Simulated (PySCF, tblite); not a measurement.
# C₂HF₃O₂: protonation

Aim: compute the protonation of C₂HF₃O₂ (`O=C(O)C(F)(F)F`).

Computed with tblite 0.8.0 and PySCF 2.14.0 and routines of our own; the level stands in each step. Atoms count from 0.

1 further run of the same task is left out (for a known fault of the program).

### Step 1. The starting structure

8 atoms, charge 0, multiplicity 1; geometry from: start built from the parent or by distance geometry.

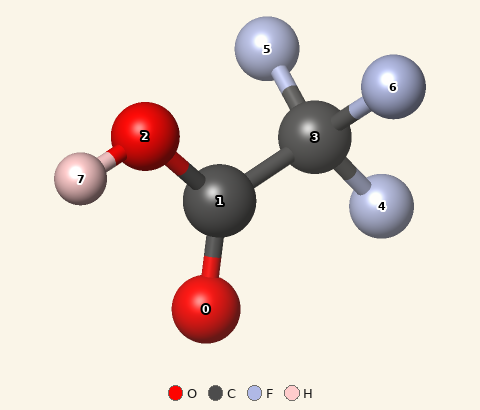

The starting geometry (oxygen red, carbon dark grey, fluorine light blue, hydrogen pink).

### Step 2. Geometry optimisation with GFN2-xTB

The job: settings as JSON, then the geometry in Å.

```
{"job": {"kind": "relax", "xc": "GFN2-xTB", "basis": "xTB"}, "charge": 0, "multiplicity": 1}
O      0.771700     1.296800    -0.871900
C      0.477100     0.275000    -0.212400
O      1.492900    -0.580100     0.319300
C     -0.938100    -0.057700     0.058600
F     -1.816600     0.825400    -0.459200
F     -1.234200    -1.309100    -0.469500
F     -1.199000    -0.072000     1.430900
H      2.464400    -0.359400     0.155000
```

On the command line:

```bash
$ OMP_NUM_THREADS=1 python redox_run.py task.json out
```

This one command runs all jobs of the session in turn.

What it wrote:

```text
step      E/eV     max force
  0    -737.11125    6.071
  1    -737.48745    5.976
  2    -737.67825    2.216
  3    -737.73636    0.663
  4    -737.77696    0.637
  5    -737.80701    0.632
  6    -737.82011    0.330
  7    -737.82614    0.216
  8    -737.82945    0.206
  9    -737.83092    0.120
 10    -737.83190    0.124
 11    -737.83279    0.119
 12    -737.83357    0.139
 13    -737.83415    0.103
 14    -737.83459    0.063
 15    -737.83498    0.089
 16    -737.83532    0.078
 17    -737.83558    0.046
 18    -737.83577    0.043
 19    -737.83590    0.047
 20    -737.83598    0.042
 21    -737.83602    0.021
 22    -737.83604    0.011
 23    -737.83605    0.012
 24    -737.83606    0.012
 25    -737.83606    0.006
```

The steps of the relaxation:

| step | energy from step 0 (eV) | largest force (eV/Å) |
| --- | --- | --- |
| 0 | 0.0000 | 6.0713 |
| 1 | -0.3762 | 5.9757 |
| 2 | -0.5670 | 2.2156 |
| 3 | -0.6251 | 0.6632 |
| 4 | -0.6657 | 0.6373 |
| 5 | -0.6958 | 0.6317 |
| 6 | -0.7089 | 0.3303 |
| 7 | -0.7149 | 0.2160 |
| 8 | -0.7182 | 0.2063 |
| 9 | -0.7197 | 0.1204 |
| 10 | -0.7206 | 0.1238 |
| 11 | -0.7215 | 0.1190 |
| 12 | -0.7223 | 0.1393 |
| 13 | -0.7229 | 0.1034 |
| 14 | -0.7233 | 0.0627 |
| 15 | -0.7237 | 0.0891 |
| 16 | -0.7241 | 0.0778 |
| 17 | -0.7243 | 0.0465 |
| 18 | -0.7245 | 0.0434 |
| 19 | -0.7246 | 0.0471 |
| 20 | -0.7247 | 0.0418 |
| 21 | -0.7248 | 0.0212 |
| 22 | -0.7248 | 0.0110 |
| 23 | -0.7248 | 0.0122 |
| 24 | -0.7248 | 0.0118 |
| 25 | -0.7248 | 0.0058 |

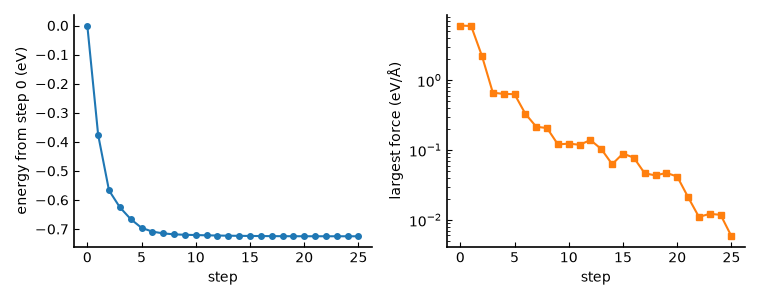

Energy and force, step by step.

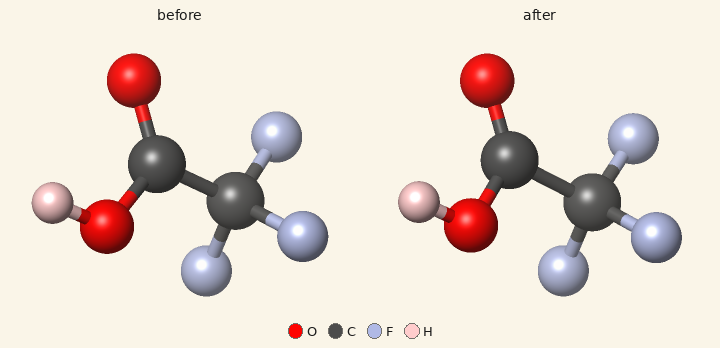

The geometry before (left) and after (right).

Distances of close pairs at the start and the end, largest changes first:

| bond | before (Å) | after (Å) | change (Å) |
| --- | --- | --- | --- |
| C1–O2 | 1.430 | 1.317 | -0.114 |
| C1–C3 | 1.479 | 1.560 | +0.081 |
| O0–C1 | 1.251 | 1.190 | -0.061 |
| C3–F6 | 1.397 | 1.337 | -0.060 |
| C3–F5 | 1.390 | 1.337 | -0.053 |
| O2–H7 | 1.010 | 0.973 | -0.036 |
| C3–F4 | 1.349 | 1.329 | -0.020 |

The final coordinates are the input of the step that follows.

### Step 3. Infrared spectrum with GFN2-xTB

The job: settings as JSON, then the geometry in Å.

```
{"job": {"kind": "ir", "xc": "GFN2-xTB", "basis": "xTB"}, "charge": 0, "multiplicity": 1}
O      0.852346     1.286476    -0.867582
C      0.551482     0.325105    -0.233277
O      1.367062    -0.553357     0.311448
C     -0.923582    -0.077535     0.075321
F     -1.784533     0.786350    -0.453206
F     -1.202986    -1.288144    -0.418083
F     -1.143366    -0.119735     1.393211
H      2.301693    -0.340336     0.143038
```

What it wrote:

```text
mode    cm-1     km/mol
  1      28.6      2.92
  2     183.8      2.56
  3     206.8      0.24
  4     360.7      4.04
  5     394.2      4.86
  6     447.8      5.16
  7     535.0     15.89
  8     613.4     97.02
  9     627.0    130.43
 10     725.7    103.66
 11     740.4     17.81
 12    1081.3    325.04
 13    1100.4    217.34
 14    1127.8    421.55
 15    1144.5     23.11
 16    1257.5     59.96
 17    1847.8    498.01
 18    3397.8     63.75
ZPE 94.628  H(298)-E 114.403  G(298)-E 13.445 kJ/mol  S 338.61 J/(mol K)
```

The strongest bands and the atoms that carry them (share of the mass-weighted mode):

```csv
cm⁻¹,km/mol,atoms
613,97.0,"O0 19 %, C1 14 %, F5 13 %, F6 13 %"
627,130.4,H7 74 %
726,103.7,"C1 67 %, H7 10 %"
1081,325.0,"C3 73 %, F5 13 %, F6 13 %"
1100,217.3,"C3 67 %, F6 11 %, F5 11 %"
1128,421.6,"C3 43 %, O2 22 %, F4 16 %"
1848,498.0,"C1 63 %, O0 36 %"
3398,63.8,H7 94 %
```

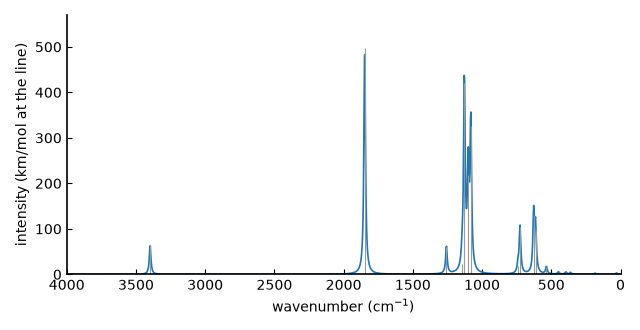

The infrared spectrum from these modes, unscaled. Lines are broadened to a width of 14 cm⁻¹ (Lorentzian).

### Step 4. Optimising the geometry at PBE0-D3(BJ)/def2-SVP

The job, as its differences from that of step 3:

```diff
@@ -1,2 +1,2 @@
-{"job": {"kind": "ir", "xc": "GFN2-xTB", "basis": "xTB"}, "charge": 0, "multiplicity": 1}
+{"job": {"xc": "PBE0", "basis": "def2-SVP", "d3": "d3bj", "grid": 1, "kind": "geom"}, "charge": 0, "multiplicity": 1}
 O      0.852346     1.286476    -0.867582
```

What it wrote:

```text
step   0  E = -525.88507830  max force = 0.010541
step   1  E = -525.88526601  max force = 0.012132
step   2  E = -525.88617323  max force = 0.005881
step   3  E = -525.88631935  max force = 0.002068
step   4  E = -525.88631712  max force = 0.003128
step   5  E = -525.88635345  max force = 0.000547
step   6  E = -525.88636589  max force = 0.000491
step   7  E = -525.88638324  max force = 0.000817
step   8  E = -525.88640785  max force = 0.000663
step   9  E = -525.88643700  max force = 0.000525
step  10  E = -525.88645739  max force = 0.000296
step  11  E = -525.88645346  max force = 0.000174
step  12  E = -525.88645719  max force = 0.000110
optimisation converged
```

Wall time 38 s (1 thread of Arm Neoverse V2, shared host).

The steps of the relaxation:

```
step  energy from step 0 (eV)  largest force component (eV/Å)
   0                   0.0000                          0.5420
   1                  -0.0051                          0.6239
   2                  -0.0298                          0.3024
   3                  -0.0338                          0.1063
   4                  -0.0337                          0.1608
   5                  -0.0347                          0.0281
   6                  -0.0350                          0.0252
   7                  -0.0355                          0.0420
   8                  -0.0362                          0.0341
   9                  -0.0370                          0.0270
  10                  -0.0375                          0.0152
  11                  -0.0374                          0.0089
  12                  -0.0375                          0.0057
```

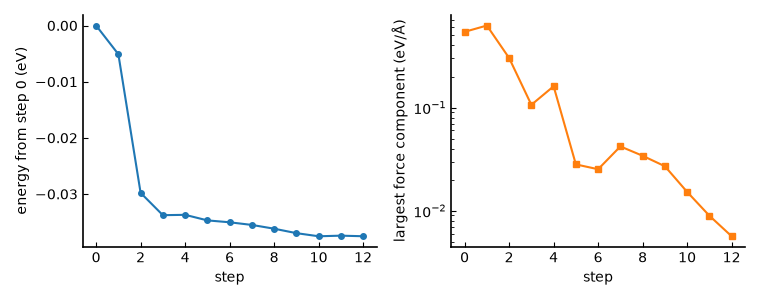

Energy and largest force along the relaxation.

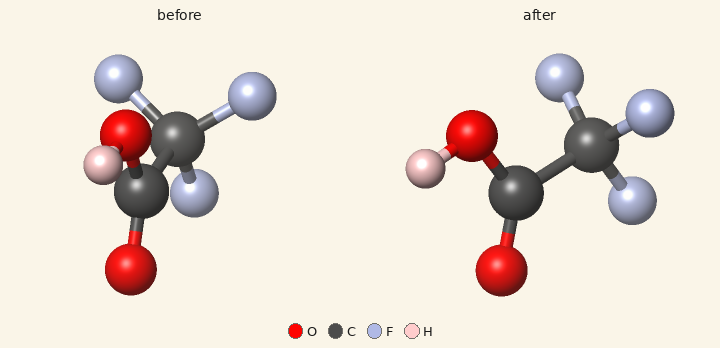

Before and after, at one scale.

Close pairs (by a distance rule), those that changed most:

```
 bond  before (Å)  after (Å)  change (Å)
C1–C3       1.560      1.539      -0.020
C3–F4       1.329      1.319      -0.010
C1–O2       1.317      1.326      +0.009
C3–F5       1.337      1.329      -0.008
C3–F6       1.337      1.330      -0.006
O0–C1       1.190      1.194      +0.003
O2–H7       0.973      0.970      -0.003
```

The final coordinates are the input of the step that follows.

```
                         at the end point                value
rotational constants (GHz, main isotopes)  3.895, 2.520, 2.089
                        dipole moment (D)                 2.20
```

### Step 5. Harmonic vibrations (C2HF3O2): PBE0-D3(BJ)/def2-SVP

The job: settings as JSON, then the geometry in Å.

```
{"job": {"xc": "PBE0", "basis": "def2-SVP", "d3": "d3bj", "grid": 2, "kind": "hessian"}, "charge": 0, "multiplicity": 1}
O      0.643403     1.123518    -1.175671
C      0.431193     0.196536    -0.454425
O      1.173863    -0.895630    -0.340719
C     -0.772722     0.119834     0.501843
F     -1.553067     1.170176     0.335891
F     -1.478102    -0.982957     0.271796
F     -0.348800     0.092898     1.762462
H      1.922672    -0.806125    -0.951399
```

What it wrote:

```text
coarse grid: 8224 points
cycle   1  E = -525.5183403272  dE =  1.443e+00  |g| = 1.257e+00  |ddm| = 3.166e+00
cycle   2  E = -524.8898692506  dE =  6.285e-01  |g| = 2.268e+00  |ddm| = 2.512e+00
cycle   3  E = -525.7841683305  dE = -8.943e-01  |g| = 3.431e-01  |ddm| = 1.794e+00
cycle   4  E = -525.8039165597  dE = -1.975e-02  |g| = 1.265e-01  |ddm| = 3.291e-01
cycle   5  E = -525.8068223413  dE = -2.906e-03  |g| = 1.710e-02  |ddm| = 9.498e-02
cycle   6  E = -525.8068813154  dE = -5.897e-05  |g| = 5.057e-03  |ddm| = 1.776e-02
cycle   7  E = -525.8068859517  dE = -4.636e-06  |g| = 1.590e-03  |ddm| = 4.353e-03
final grid: 85016 points
cycle   8  E = -525.8863586672  dE = -1.373e-05  |g| = 1.081e-02  |ddm| = 1.997e-02
cycle   9  E = -525.8863147683  dE =  4.390e-05  |g| = 1.886e-02  |ddm| = 1.985e-02
cycle  10  E = -525.8863787502  dE = -6.398e-05  |g| = 2.255e-03  |ddm| = 1.356e-02
cycle  11  E = -525.8863797040  dE = -9.538e-07  |g| = 1.755e-04  |ddm| = 1.616e-03
cycle  12  E = -525.8863797093  dE = -5.301e-09  |g| = 5.894e-05  |ddm| = 1.843e-04
cycle  13  E = -525.8863797101  dE = -7.647e-10  |g| = 1.209e-05  |ddm| = 6.010e-05
cycle  14  E = -525.8863797101  dE = -1.978e-11  |g| = 4.270e-06  |ddm| = 1.116e-05
converged SCF energy = -525.8863797101

mode    cm-1
  1      32.1
  2     238.8
  3     242.4
  4     399.6
  5     436.1
  6     518.8
  7     604.8
  8     622.5
  9     685.1
 10     809.0
 11     827.2
 12    1194.3
 13    1250.4
 14    1259.5
 15    1322.2
 16    1479.6
 17    1949.4
 18    3803.7
ZPE 105.723  H(298)-E 124.303  G(298)-E 25.719 kJ/mol  S 330.65 J/(mol K)
```

It took 96 s on 1 thread of Arm Neoverse V2, shared host; peak memory 1.6 GiB.

Zero-point energy 105.72 kJ/mol (xTB gave 94.63).

### Step 6. Single point (C2HF3O2): wB97X-D3(BJ)/def2-TZVP

Geometry: PBE0-D3(BJ)/def2-SVP.

The job, as its differences from that of step 5:

```diff
@@ -1,2 +1,2 @@
-{"job": {"xc": "PBE0", "basis": "def2-SVP", "d3": "d3bj", "grid": 2, "kind": "hessian"}, "charge": 0, "multiplicity": 1}
+{"job": {"kind": "sp", "xc": "wB97X", "basis": "def2-TZVP", "d3": "d3bj", "grid": 2}, "charge": 0, "multiplicity": 1}
 O      0.643403     1.123518    -1.175671
```

What it wrote:

```text
coarse grid: 8224 points
cycle   1  E = -526.7542925484  dE =  1.624e+00  |g| = 1.366e+00  |ddm| = 2.424e+00
cycle   2  E = -526.5930027889  dE =  1.613e-01  |g| = 1.796e+00  |ddm| = 1.434e+00
cycle   3  E = -527.0865561833  dE = -4.936e-01  |g| = 1.615e-01  |ddm| = 7.662e-01
cycle   4  E = -527.0898592406  dE = -3.303e-03  |g| = 9.045e-02  |ddm| = 1.106e-01
cycle   5  E = -527.0912084481  dE = -1.349e-03  |g| = 1.204e-02  |ddm| = 4.756e-02
cycle   6  E = -527.0912469754  dE = -3.853e-05  |g| = 3.381e-03  |ddm| = 1.197e-02
cycle   7  E = -527.0912514567  dE = -4.481e-06  |g| = 1.206e-03  |ddm| = 4.643e-03
final grid: 85016 points
cycle   8  E = -527.1011398721  dE = -7.617e-05  |g| = 8.117e-03  |ddm| = 3.000e-02
cycle   9  E = -527.1011395663  dE =  3.058e-07  |g| = 8.015e-03  |ddm| = 6.442e-03
cycle  10  E = -527.1011480691  dE = -8.503e-06  |g| = 7.110e-04  |ddm| = 3.317e-03
cycle  11  E = -527.1011481314  dE = -6.233e-08  |g| = 4.639e-04  |ddm| = 5.003e-04
cycle  12  E = -527.1011481661  dE = -3.465e-08  |g| = 6.316e-05  |ddm| = 2.511e-04
cycle  13  E = -527.1011481675  dE = -1.392e-09  |g| = 2.561e-05  |ddm| = 6.758e-05
converged SCF energy = -527.1011481675
```

It took 9.6 s on 1 thread of Arm Neoverse V2, shared host; peak memory 0.71 GiB.

### Step 7. Relaxing the molecule with GFN2-xTB

This step treats C2H2F3O2+, `OC(=[OH+])C(F)(F)F`.

The job: settings as JSON, then the geometry in Å.

```
{"job": {"kind": "relax", "xc": "GFN2-xTB", "basis": "xTB"}, "charge": 1, "multiplicity": 1}
O      0.659600     1.117400    -1.181000
C      0.420500     0.205200    -0.477400
O      1.191300    -0.903200    -0.337500
C     -0.775200     0.134500     0.481200
F     -1.556300     1.166300     0.347200
F     -1.489100    -0.984700     0.263000
F     -0.348400     0.098700     1.751500
H      1.934100    -0.797100    -0.946400
H      0.186300     1.075200    -2.049300
```

What it wrote:

```text
step      E/eV     max force
  0    -736.23886    9.554
  1    -736.55468    6.001
  2    -736.89105    1.951
  3    -736.95187    1.659
  4    -736.99716    0.860
  5    -737.08095    1.047
  6    -737.18740    1.590
  7    -737.24904    2.064
  8    -737.34966    1.041
  9    -737.46027    0.895
 10    -737.53339    1.266
 11    -737.58185    0.936
 12    -737.66116    0.601
 13    -737.70258    0.613
 14    -737.72308    0.827
 15    -737.73629    0.388
 16    -737.74680    0.343
 17    -737.75971    0.225
 18    -737.76489    0.223
 19    -737.77060    0.195
 20    -737.77599    0.226
 21    -737.78306    0.273
 22    -737.78845    0.232
 23    -737.79194    0.137
 24    -737.79401    0.116
 25    -737.79520    0.106
 26    -737.79604    0.093
 27    -737.79680    0.066
 28    -737.79758    0.079
 29    -737.79840    0.078
 30    -737.79908    0.085
 31    -737.79951    0.069
 32    -737.79974    0.052
 33    -737.79989    0.030
 34    -737.79999    0.024
 35    -737.80004    0.021
 36    -737.80008    0.018
 37    -737.80010    0.013
 38    -737.80011    0.010
 39    -737.80013    0.012
 40    -737.80016    0.019
 41    -737.80020    0.028
 42    -737.80027    0.032
 43    -737.80036    0.037
 44    -737.80049    0.036
 45    -737.80067    0.043
 46    -737.80096    0.056
 47    -737.80135    0.072
 48    -737.80168    0.052
 49    -737.80186    0.034
 50    -737.80195    0.030
 51    -737.80203    0.030
 52    -737.80211    0.040
 53    -737.80219    0.038
 54    -737.80226    0.026
 55    -737.80234    0.027
 56    -737.80243    0.025
 57    -737.80253    0.037
 58    -737.80259    0.027
 59    -737.80262    0.022
 60    -737.80265    0.013
 61    -737.80267    0.010
```

Step by step: (not every step is listed)

```csv
step,energy from step 0 (eV),largest force (eV/Å)
0,0.0000,9.5537
1,-0.3158,6.0011
2,-0.6522,1.9510
3,-0.7130,1.6595
4,-0.7583,0.8602
5,-0.8421,1.0469
6,-0.9485,1.5905
7,-1.0102,2.0641
8,-1.1108,1.0406
12,-1.4223,0.6007
16,-1.5079,0.3433
20,-1.5371,0.2265
24,-1.5551,0.1157
28,-1.5587,0.0794
32,-1.5609,0.0519
36,-1.5612,0.0178
40,-1.5613,0.0193
44,-1.5616,0.0364
48,-1.5628,0.0518
52,-1.5632,0.0395
56,-1.5636,0.0253
57,-1.5637,0.0366
58,-1.5637,0.0272
59,-1.5638,0.0224
60,-1.5638,0.0130
61,-1.5638,0.0099
```

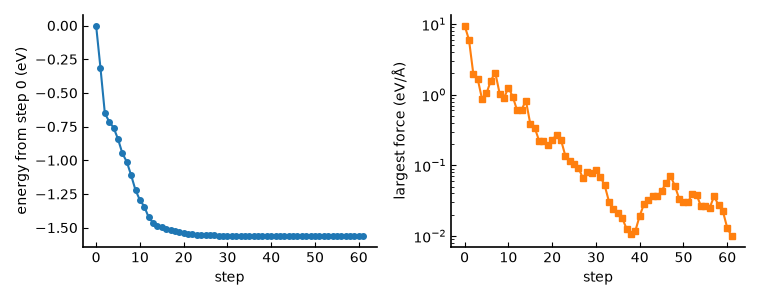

Energy and force, step by step.

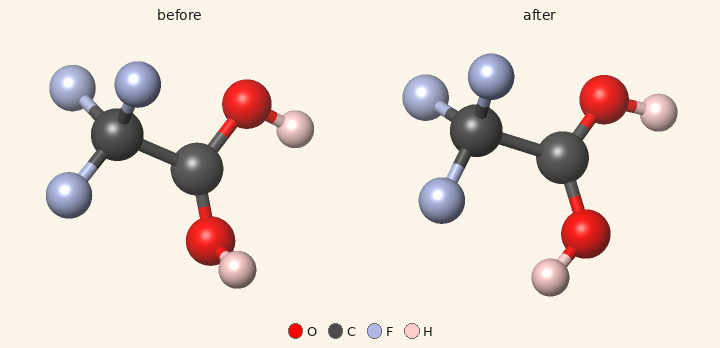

Before and after, at one scale.

Close pairs (by a distance rule), those that changed most:

```csv
bond,before (Å),after (Å),change (Å)
C1–O2,1.357,1.248,-0.109
O0–C1,1.177,1.263,+0.087
C1–C3,1.534,1.586,+0.052
C3–F5,1.345,1.313,-0.032
C3–F4,1.301,1.331,+0.030
C3–F6,1.341,1.313,-0.027
O2–H7,0.966,0.990,+0.023
O0–H8,0.990,0.988,-0.002
```

The next job starts from the end point, and lists it.

(Part 1 of 3 ends here.)
